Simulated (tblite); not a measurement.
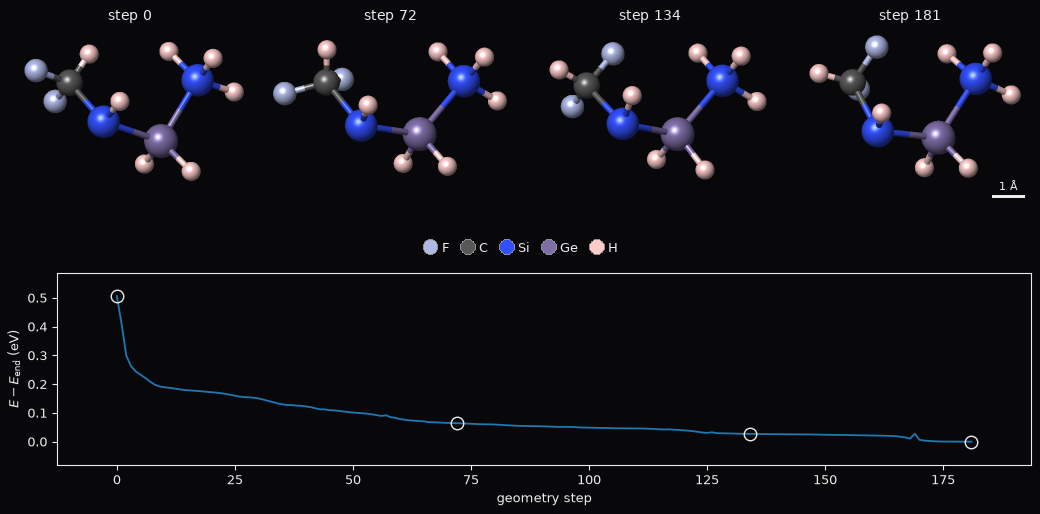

Frames of a relaxation of CH$_{7}$F$_{2}$GeSi$_{2}$ (multiplicity 2), marked on the history of the run. The picture is a ball-and-stick view, seen at a tilt.

These are results of GFN2-xTB geometry optimisation, gas phase (tblite), not measurements. 

**Describe the path.**

After 181 geometry steps the energy has fallen by 0.506 eV. The largest move after the best rigid fit is that of an F atom, 2.67 Å. Largest moves by element: F 2.67 Å, H 1.77 Å, Si 0.38 Å, C 0.18 Å, Ge 0.16 Å. Among the contacts that change: C–Si 1.866 → 1.952 Å, Ge–Si 2.306 → 2.364 Å, Ge–H 1.553 → 1.522 Å, C–H 1.115 → 1.096 Å. Among the angles between lasting bonds that change: Si–Ge–Si 108.9° → 124.1°, C–Si–Ge 109.5° → 96.8°, Si–C–H 109.0° → 121.5°. Among other motions, groups turn about C–Si by about 135°. Cost: 1.4 s on 1 thread of Arm Neoverse V1, with other jobs on the host. From step 0 to 72: an H atom moves most (1.14 Å), energy −0.442 eV. From step 72 to 134: an F atom moves most (1.28 Å), energy −0.037 eV. From step 134 to 181: an F atom moves most (0.96 Å), energy −0.027 eV.

```json
{"step": "0", "E − E(0), eV": "0.0000"}
{"step": "1", "E − E(0), eV": "-0.0967"}
{"step": "2", "E − E(0), eV": "-0.2068"}
{"step": "3", "E − E(0), eV": "-0.2439"}
{"step": "4", "E − E(0), eV": "-0.2622"}
{"step": "5", "E − E(0), eV": "-0.2731"}
{"step": "6", "E − E(0), eV": "-0.2848"}
{"step": "7", "E − E(0), eV": "-0.2970"}
{"step": "8", "E − E(0), eV": "-0.3078"}
{"step": "9", "E − E(0), eV": "-0.3141"}
{"step": "10", "E − E(0), eV": "-0.3169"}
{"step": "19", "E − E(0), eV": "-0.3327"}
{"step": "28", "E − E(0), eV": "-0.3521"}
{"step": "37", "E − E(0), eV": "-0.3791"}
{"step": "46", "E − E(0), eV": "-0.3975"}
{"step": "55", "E − E(0), eV": "-0.4140"}
{"step": "64", "E − E(0), eV": "-0.4346"}
{"step": "73", "E − E(0), eV": "-0.4426"}
{"step": "82", "E − E(0), eV": "-0.4487"}
{"step": "91", "E − E(0), eV": "-0.4533"}
{"step": "100", "E − E(0), eV": "-0.4577"}
{"step": "109", "E − E(0), eV": "-0.4602"}
{"step": "118", "E − E(0), eV": "-0.4648"}
{"step": "127", "E − E(0), eV": "-0.4767"}
{"step": "136", "E − E(0), eV": "-0.4798"}
{"step": "145", "E − E(0), eV": "-0.4806"}
{"step": "154", "E − E(0), eV": "-0.4832"}
{"step": "163", "E − E(0), eV": "-0.4858"}
{"step": "172", "E − E(0), eV": "-0.5038"}
{"step": "181", "E − E(0), eV": "-0.5063"}
```
